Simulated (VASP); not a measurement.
# States at the surface and inside: Cu(111)

A slab of 7 layers with Cu(111) faces, not relaxed. Computed with PBEsol in VASP (a plane-wave cutoff of 360 eV and 12 × 12 × 1 k-points). The curves give the density of states an atom of a layer. Energies come in steps of 0.2 eV.

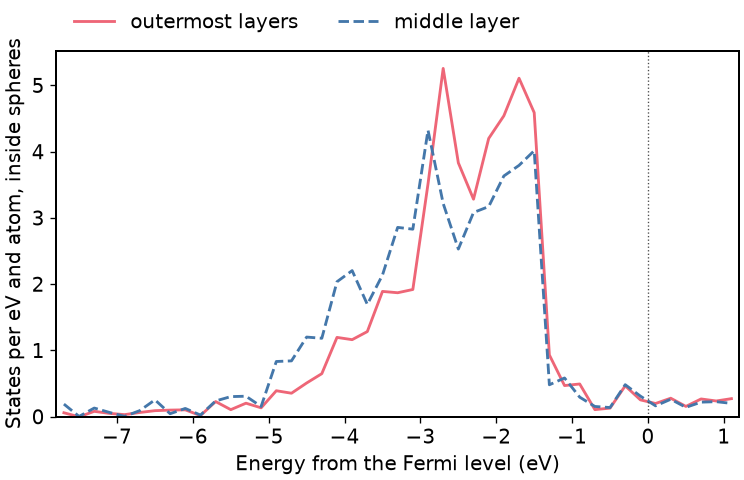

The filled d states are spread less widely at the surface: their standard deviation is 0.7 eV there and 0.9 eV in the middle. Atoms with fewer neighbours have narrower bands, which is what this shows. The centre of the filled d band lies 0.3 eV higher in the outermost layers.

Cost of the run (VASP, SCF, PBEsol, Cu, 7 atoms, k-mesh 12×12×1, cutoff 360 eV): 15 s of wall time on 4 MPI ranks of Intel Xeon 6975P-C (Granite Rapids), shared host.
